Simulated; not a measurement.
# Band structure of 2H-WTe₂ bilayer, 3R (AB)

2H-WTe₂ bilayer, 3R (AB), with a = 3.509 Å in the plane. These bands were calculated with the PBE functional and spin–orbit coupling (a plane-wave cutoff of 420 eV and 12 × 12 × 1 k-points). Zero is the top of the valence band.

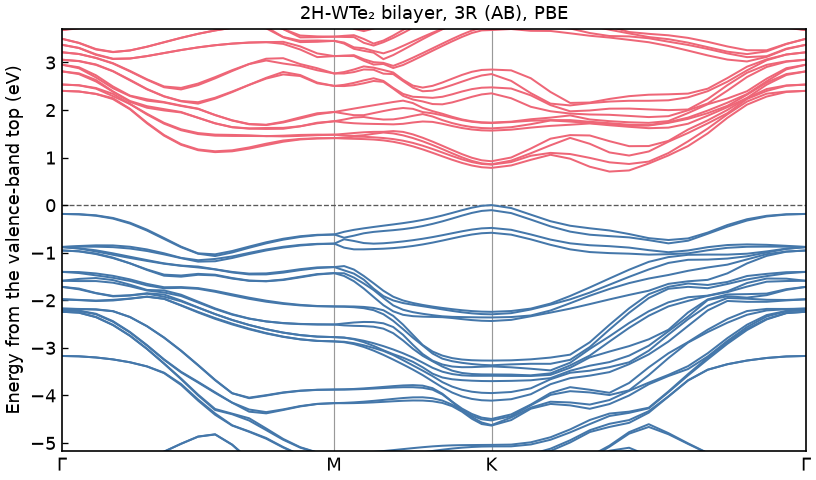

Along this path the valence-band top lies at K and the conduction-band bottom between K and Γ (about 38 % of the way from K). That makes an indirect gap of 0.71 eV. Vertical transitions start at 0.78 eV, at K. Gaps from PBE tend to fall short of measured ones, often by a third or more.

| point | highest filled (eV) | lowest empty (eV) | difference (eV) |
| --- | --- | --- | --- |
| Γ | −0.19 | 2.40 | 2.59 |
| M | −0.62 | 1.41 | 2.03 |
| K | 0.00 | 0.78 | 0.78 |

Cost of the run (SCF and bands, PBE, spin-orbit, Te2W, 6 atoms, k-mesh 12×12×1, cutoff 420 eV): 1.7 min of wall time on 4 threads of AMD EPYC 9R14 (Zen 4), shared host.
